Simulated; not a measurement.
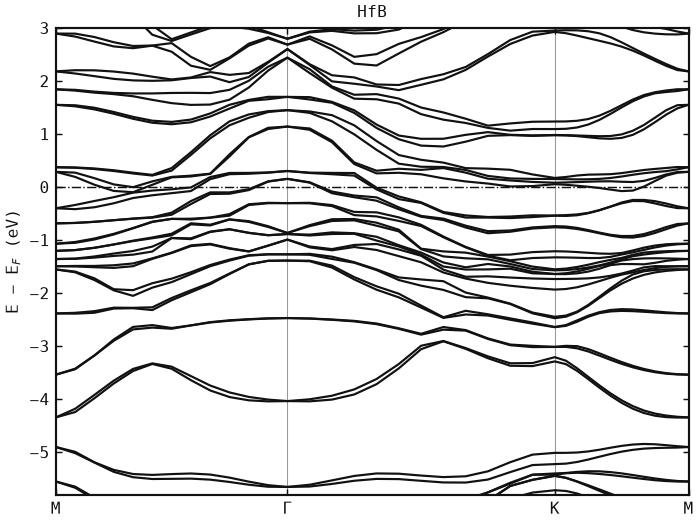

Band structure. Energies are counted from the Fermi level.

The input:

```
crystal:
  lattice:
    - [3.4180103421, 0.0, 0.0]
    - [-1.709005171, 2.9600837866, 0.0]
    - [0.0, 0.0, 24.7677781526]
  atoms:
    - { symbol: Hf, position: [0.3333333333, 0.6666666667, 0.3094706785] }
    - { symbol: B, position: [0.6666666667, 0.3333333333, 0.3555400069] }
    - { symbol: Hf, position: [0.0, 0.0, 0.4154787155] }
    - { symbol: B, position: [0.3333333333, 0.6666666667, 0.4719769437] }
    - { symbol: Hf, position: [0.6666666667, 0.3333333333, 0.5287901334] }
    - { symbol: B, position: [0.0, 0.0, 0.5867756381] }
    - { symbol: Hf, position: [0.3333333333, 0.6666666667, 0.640043223] }
    - { symbol: B, position: [0.6666666667, 0.3333333333, 0.6919246609] }
basis:
  ecutwfc: 420
kpoints:
  mp_grid: { grid: [12, 12, 1] }
  band_path:
    path:
      - [0.5, 0, 0]
      - [0, 0, 0]
      - [0.3333333333333, 0.3333333333333, 0]
      - [0.5, 0, 0]
    npoints: 12
hamiltonian:
  xc: pbe
scf:
  occupations: { method: gaussian, width: 0.1 }
  n_extra_bands: 44
output:
  forces: true
  eigenvalues: true
  populations: true
  fatbands: true
  write_density: true
  write_potential: true
  elf: true
  volumetric_format: npy
magnetization:
  noncollinear: true
  spin_orbit: true
efield:
  axis: 3
  dipole_correction: true
  ramp_width: 0.04
```

Command:
```bash
dft run input.yaml --threads 2 --pin off --max-ram 5632MiB --backend cpu --events-out ev --progress --plain --runs-dir out
```

### Metal, semiconductor or insulator?

A metal: bands cross the Fermi level along this path.

### Which levels at K lie nearest to the Fermi level?

At K the nearest levels lie 0.54 eV below and 0.05 eV above the Fermi level.

Time and hardware: the PBE single point with spin-orbit coupling behind this (8 atoms in its input) took 19 min of wall time on 2 threads of Arm Neoverse V1, with a peak memory of 2.6 GiB. The host was shared, so the time is rough. The program was a development build.
